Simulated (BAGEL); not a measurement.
# CH4O2Si (SMILES CO[Si]O): HF/6-311+G(d,p) (density fitting with qzvpp-jkfit)

What is the electronic atomisation energy of CH4O2Si at HF/6-311+G** (density fitting with qzvpp-jkfit)? 

The calculation is run with BAGEL 1.2.2.

22 further runs of the same task are left out: 22 set aside as unsound or not needed.

## (1) Starting point

CH4O2Si has 8 atoms, charge 0, and is taken as a singlet. As SMILES, `CO[Si]O`. The shape is that of a PBE0-D4/def2-TZVP optimisation. This is one conformer, not always the lowest.

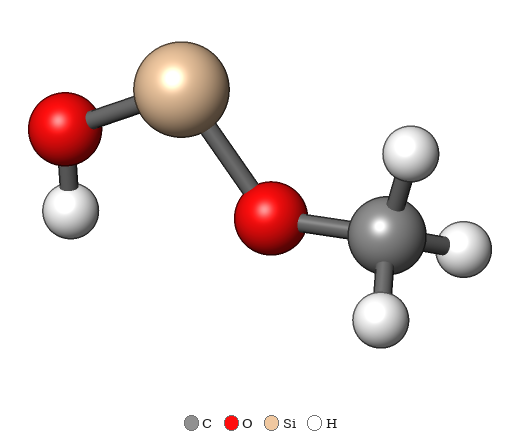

Viewed from a chosen angle; carbon grey, oxygen red, silicon light orange, hydrogen white.

## (2) A single-point energy at HF/6-311+G(d,p) (density fitting with qzvpp-jkfit)

The input, calc.json:

```json
{ "bagel": [

{
  "title": "molecule",
  "basis": "6-311+gss.json",
  "df_basis": "qzvpp-jkfit",
  "angstrom": true,
  "geometry": [
    { "atom": "C", "xyz": [   -0.595700,    1.128900,   -0.241700 ] },
    { "atom": "O", "xyz": [    0.002900,   -0.148600,   -0.216100 ] },
    { "atom": "Si", "xyz": [    0.765000,   -0.787100,    1.109800 ] },
    { "atom": "O", "xyz": [    1.218200,   -2.241000,    0.490500 ] },
    { "atom": "H", "xyz": [   -0.124000,    1.736300,   -1.017400 ] },
    { "atom": "H", "xyz": [   -0.496000,    1.649400,    0.718400 ] },
    { "atom": "H", "xyz": [   -1.658300,    1.028200,   -0.474300 ] },
    { "atom": "H", "xyz": [    0.980000,   -2.423400,   -0.425000 ] }
  ]
},
{
  "title": "hf"
},
{
  "title": "print",
  "file": "orbitals.molden",
  "orbitals": true
}

]}
```

The basis set 6-311+G** is read from a file made from the Basis Set Exchange's data (not shown).

Run with:

```sh
BAGEL_NUM_THREADS=1 BAGEL calc.json > calc.out
```

Log:

```text
* using 1 threads per process

  ===============================================================
  ===============================================================

  *** Geometry ***

  { "atom" : "C", "xyz" : [     -1.125710,      2.133312,     -0.456747 ] },
  { "atom" : "O", "xyz" : [      0.005480,     -0.280813,     -0.408370 ] },
  { "atom" : "Si", "xyz" : [      1.445640,     -1.487403,      2.097218 ] },
[... 4 lines of this table left out ...]
  { "atom" : "H", "xyz" : [      1.851932,     -4.579562,     -0.803134 ] },

  Number of auxiliary basis functions:      429

  Since a DF basis is specified, we compute 2- and 3-index integrals:
    o Being stored without compression. Storage requirement is 0.049 GB

  Number of basis functions:      120
  Number of electrons      :       40

    * METHOD: MOLECULE                             0.36

  *** RHF ***

  === Nuclear Repulsion ===
   162.3873305719

      * DIIS with orbital gradients will be used.

  === RHF iteration (6-311+gss.json) ===
      0       -478.46438369          0.03226640           0.10
      1       -478.70510662          0.02606047           0.10
      2       -478.96092567          0.00209131           0.09
[... 12 lines of this table left out ...]
     15       -478.96521833          0.00000001           0.09
    * SCF iteration converged.

    * Permanent dipole moment:
           (    0.461006,    -0.635873,     0.475805) a.u.

    * METHOD: HF                                   2.06

    * METHOD: PRINT                                0.03

  ===============================================================
```

Wall time 2.8 s (1 thread of Intel Xeon Platinum 8488C (Sapphire Rapids), shared host); peak memory 0.14 GiB.

## (3) The C atom, same level

The input, job.json:

```json
{ "bagel": [

{
  "title": "molecule",
  "basis": "6-311+gss.json",
  "df_basis": "qzvpp-jkfit",
  "angstrom": true,
  "geometry": [
    { "atom": "C", "xyz": [    0.000000,    0.000000,    0.000000 ] }
  ]
},
{ "title": "uhf", "nopen": 2 },
{ "title": "print", "file": "orbitals.molden", "orbitals": true }

]}
```

The basis set 6-311+G** is read from a file made from the Basis Set Exchange's data (not shown).

Run with:

```sh
BAGEL_NUM_THREADS=1 BAGEL job.json > job.out
```

Log:

```text
* using 1 threads per process

  ===============================================================
  ===============================================================

  *** Geometry ***

  { "atom" : "C", "xyz" : [      0.000000,      0.000000,      0.000000 ] },

  Number of auxiliary basis functions:       75

  Since a DF basis is specified, we compute 2- and 3-index integrals:
    o Being stored without compression. Storage requirement is 0.000 GB

  Number of basis functions:       22
  Number of electrons      :        6

    * METHOD: MOLECULE                             0.02

  *** Open-shell HF ***

  === Nuclear Repulsion ===
     0.0000000000

      * DIIS with orbital gradients will be used.

  === UHF iteration (6-311+gss.json) ===
      0        -37.66472619          0.01929133           0.00
      1        -37.68516741          0.00749653           0.00
      2        -37.68864061          0.00341654           0.00
      3        -37.68955406          0.00020782           0.00
      4        -37.68956839          0.00004564           0.00
      5        -37.68956968          0.00001231           0.00
      6        -37.68956975          0.00000093           0.00
      7        -37.68956975          0.00000025           0.00
      8        -37.68956975          0.00000001           0.00
      9        -37.68956975          0.00000000           0.00
    * SCF iteration converged.

    * S^2 (UHF) is 2.0078

    * Permanent dipole moment:
           (    0.000000,     0.000000,    -0.000000) a.u.

    * METHOD: UHF                                  0.03

    * METHOD: PRINT                                0.00

  ===============================================================
```

Run time: 0.34 s. Hardware: 1 thread of Intel Xeon Platinum 8488C (Sapphire Rapids), shared host.

## (4) The H atom at the same level

The input, job.json:

```json
{ "bagel": [

{
  "title": "molecule",
  "basis": "6-311+gss.json",
  "df_basis": "qzvpp-jkfit",
  "angstrom": true,
  "geometry": [
    { "atom": "H", "xyz": [    0.000000,    0.000000,    0.000000 ] }
  ]
},
{
  "title": "uhf",
  "nopen": 1
},
{
  "title": "print",
  "file": "orbitals.molden",
  "orbitals": true
}

]}
```

The basis set 6-311+G** is read from a file made from the Basis Set Exchange's data (not shown).

Run the same way, it converges to -0.49981 Eh (log not shown).

## (5) The O atom, same level

The input, calc.json:

```json
{ "bagel": [

{
  "title": "molecule",
  "basis": "6-311+gss.json",
  "df_basis": "qzvpp-jkfit",
  "angstrom": true,
  "geometry": [
    { "atom": "O", "xyz": [       0.000000,       0.000000,       0.000000 ] }
  ]
},

{ "title": "uhf", "nopen": 2 },

{ "title": "print", "file": "orbitals.molden", "orbitals": true }

]}
```

The basis set 6-311+G** is read from a file made from the Basis Set Exchange's data (not shown).

Run the same way, it converges to -74.80739 Eh (log not shown).

## (6) The Si atom

The input, hf.json:

```json
{ "bagel": [

{
  "title": "molecule",
  "basis": "6-311+gss.json",
  "df_basis": "qzvpp-jkfit",
  "angstrom": true,
  "geometry": [
    { "atom": "Si", "xyz": [       0.000000,       0.000000,       0.000000 ] }
  ]
},

{ "title": "uhf", "nopen": 2 },

{ "title": "print", "file": "orbitals.molden", "orbitals": true }

]}
```

The basis set 6-311+G** is read from a file made from the Basis Set Exchange's data (not shown).

Run the same way, it converges to -288.85052 Eh (log not shown).

## (7) Summary of results

At HF/6-311+G** (density fitting with qzvpp-jkfit):

| quantity | value |
| --- | --- |
| molecule: total energy | -478.96522 Eh |
| molecule: dipole moment | 2.33 D |
| molecule: HOMO energy | -9.73 eV |
| molecule: LUMO energy | 1.27 eV |
| molecule: HOMO–LUMO gap | 11.00 eV |
| C atom: total energy | -37.68957 Eh |
| C atom: dipole moment | 0.00 D |
| C atom: ⟨S²⟩ | 2.008 |
| H atom: total energy | -0.49981 Eh |
| H atom: dipole moment | 0.00 D |
| H atom: ⟨S²⟩ | 0.750 |
| O atom: total energy | -74.80739 Eh |
| O atom: dipole moment | 0.00 D |
| O atom: ⟨S²⟩ | 2.008 |
| Si atom: total energy | -288.85052 Eh |
| Si atom: dipole moment | 0.00 D |
| Si atom: ⟨S²⟩ | 2.006 |
| electronic atomisation energy | 22.071 eV |

Taking the molecule apart into free atoms costs 22.07 eV (2130 kJ/mol), before zero-point energy and without spin-orbit coupling. Hartree–Fock lacks the correlation of the bonding pairs, which as a rule makes this value much too low; in minimal bases other errors can mask that.
